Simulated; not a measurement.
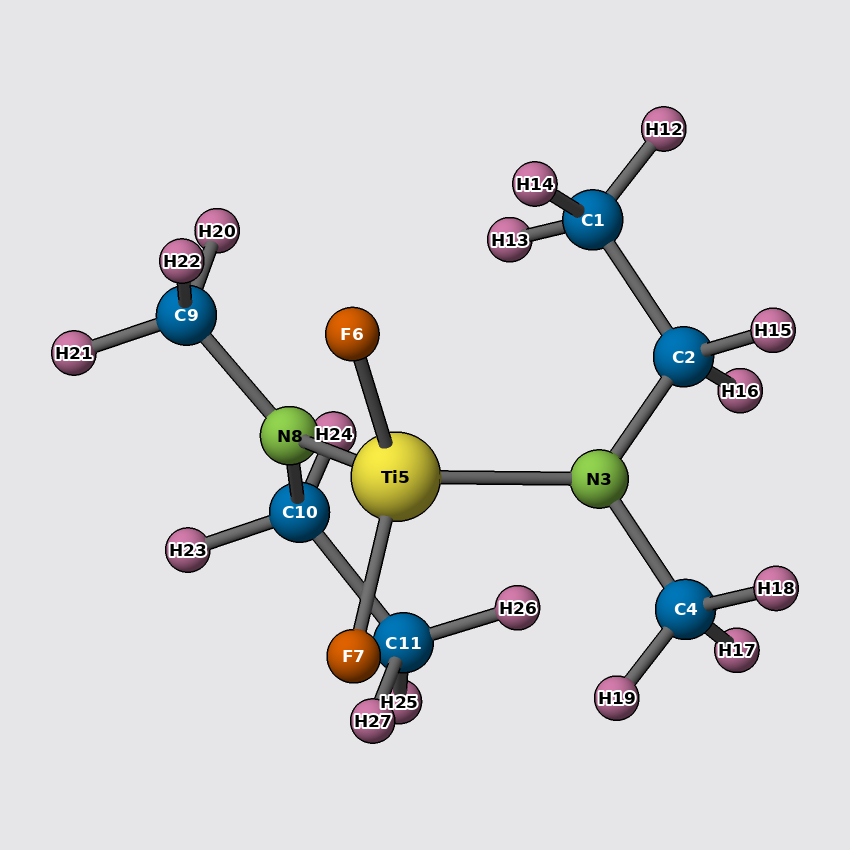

The questions are on Mulliken charges. The species is neutral and a spin singlet. The computed structure is the end point of a PBE-D4/def2-SVP optimisation. No frequency run is at hand to confirm it as a minimum. Method: RKS PBE-D4/def2-SVP.

Give the Mulliken charges atom by atom.

```
atom  value (e)
  C1      −0.08
  C2       0.10
  N3      −0.50
  C4       0.09
 Ti5       0.97
  F6      −0.34
  F7      −0.34
  N8      −0.50
  C9       0.09
 C10       0.10
 C11      −0.08
 H12       0.03
 H13       0.05
 H14       0.05
 H15       0.02
 H16       0.01
 H17       0.02
 H18       0.03
 H19       0.05
 H20       0.02
 H21       0.03
 H22       0.05
 H23       0.02
 H24       0.01
 H25       0.03
 H26       0.05
 H27       0.05
```

Mulliken values depend strongly on the basis set and can even reverse the polarity of a bond.

Cost: the run behind this (27 atoms in its input) needed 69 s on one NVIDIA H100 GPU, with 11 threads of AMD EPYC 7R13. The host was shared, so the time is rough. The program was a development build.
